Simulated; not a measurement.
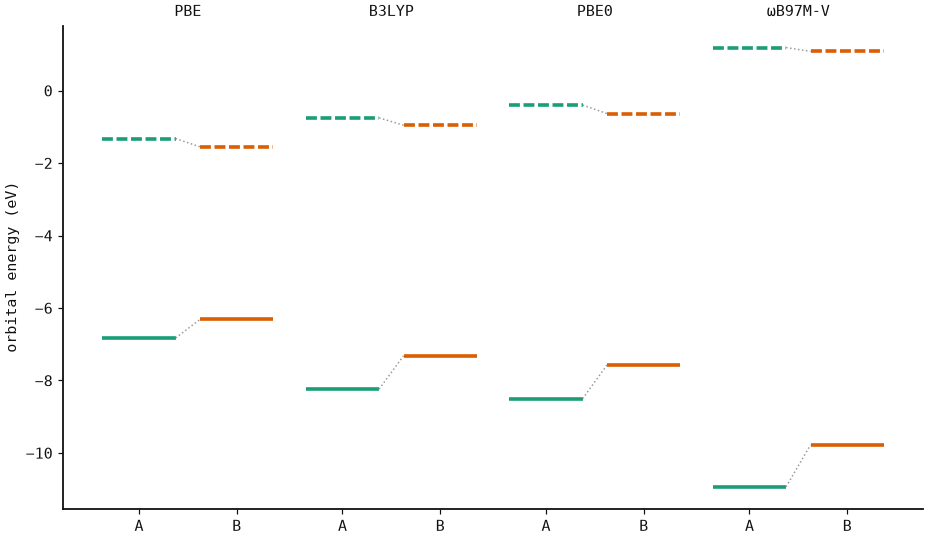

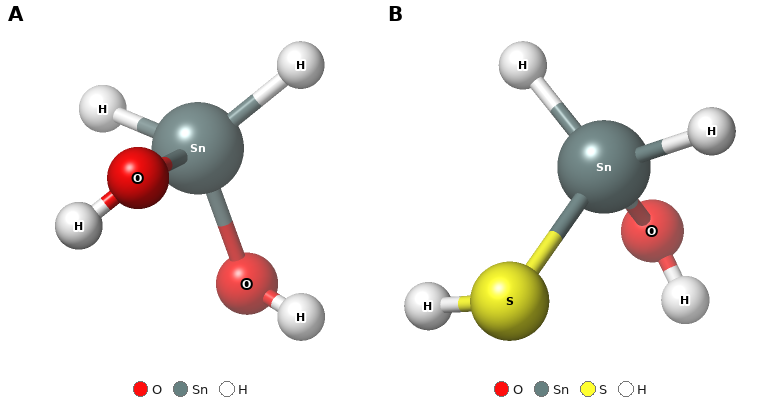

One change: A, SnH₄O₂ (SMILES [OH][SnH2][OH]), becomes B, SnH₄SO (SMILES [OH][SnH2][SH]). OH on Sn is replaced by SH. HOMO (solid) and LUMO (dashed) computed in def2-TZVPP at PBE0-D4/def2-TZVP geometries, both minima by their frequencies, gas phase. Empty levels above zero depend strongly on the basis.

Question: What does the change do to HOMO and LUMO?

Answer: PBE: the HOMO rises by 0.51 eV, the LUMO falls by 0.23 eV, and the separation goes from 5.50 to 4.76 eV. B3LYP: the HOMO rises by 0.92 eV, the LUMO falls by 0.20 eV, and the separation goes from 7.49 to 6.36 eV. PBE0: the HOMO rises by 0.93 eV, the LUMO falls by 0.24 eV, and the separation goes from 8.10 to 6.94 eV. ωB97M-V: the HOMO rises by 1.16 eV, the LUMO falls by 0.11 eV, and the separation goes from 12.12 to 10.86 eV.

Question: Do the functionals agree on the effect?

Answer: They agree on the direction for both levels; the HOMO shift lies between 0.51 and 1.16 eV and the LUMO shift between −0.24 and −0.11 eV, while the separations themselves differ by up to 6.6 eV between functionals.

Known limits of this run: core potentials past krypton; spin-orbit coupling is left out, and with Sn it can shift these values.
